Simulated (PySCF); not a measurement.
```xyz
15

C    -2.1033   -0.9351    1.0820
C    -1.6511    0.1051    0.3836
C    -2.5415    1.1383   -0.1254
O    -2.1305    2.0807   -0.7588
Si    0.1329    0.4888   -0.0980
S     1.2884   -1.1286    0.7313
Si    3.2865   -0.6211    0.1487
H    -1.4324   -1.6928    1.4521
H    -3.1541   -1.0580    1.3036
H    -3.6197    1.0199    0.0940
H     0.5885    1.7336    0.5102
H     0.3028    0.4754   -1.5463
H     3.6191    0.6730    0.7298
H     4.0709   -1.7101    0.7012
H     3.3393   -0.5610   -1.3062
```

Geometry: GFN2-xTB.

Computed with PBE0/pcSseg-1, SCF density, gas phase, non-relativistic (PySCF).

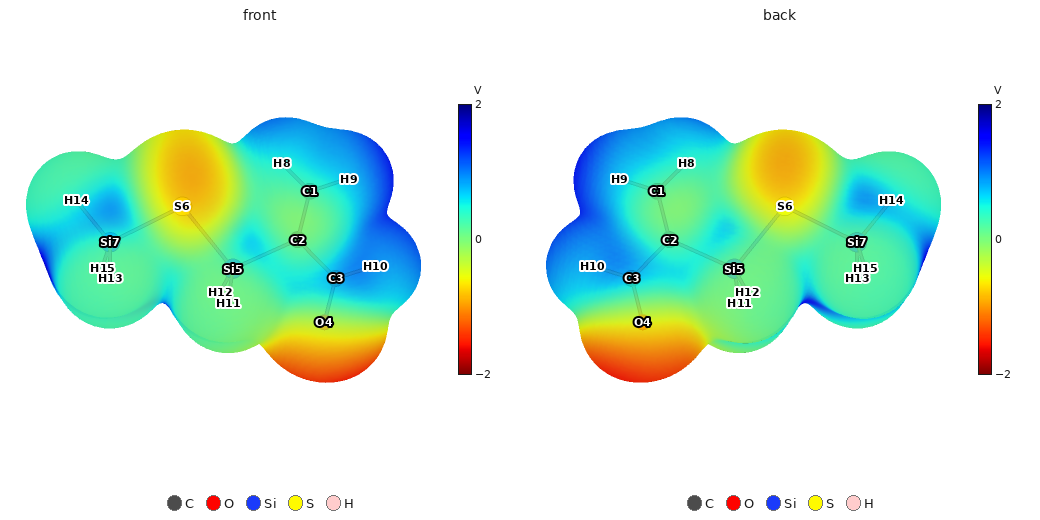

C3H8OSSi2 (SMILES C=C(C=O)[SiH2]S[SiH3]). The electrostatic potential painted on the density surface at 0.002 e/bohr³, seen from the front and from behind; the colour scale runs from red (negative) to blue (positive).

Which sites attract a positive test charge, and which a negative one?

Answer. A positive charge is drawn to the negative regions and a negative charge to the positive ones. The most negative region (about −1.5 V) lies over O4, the most positive (about +1.6 V) over Si5 and Si7. O4 is a likely acceptor of a hydrogen bond.

What dipole moment does the calculation give?

Answer. Its dipole moment is 1.65 D.

Timing: the PBE0/pcSseg-1 NMR shielding run behind this (15 atoms in its input) took 1.8 min of wall time on one thread of Intel Xeon at 2.5 GHz, with a peak memory of 0.81 GiB. The host was shared with other jobs.
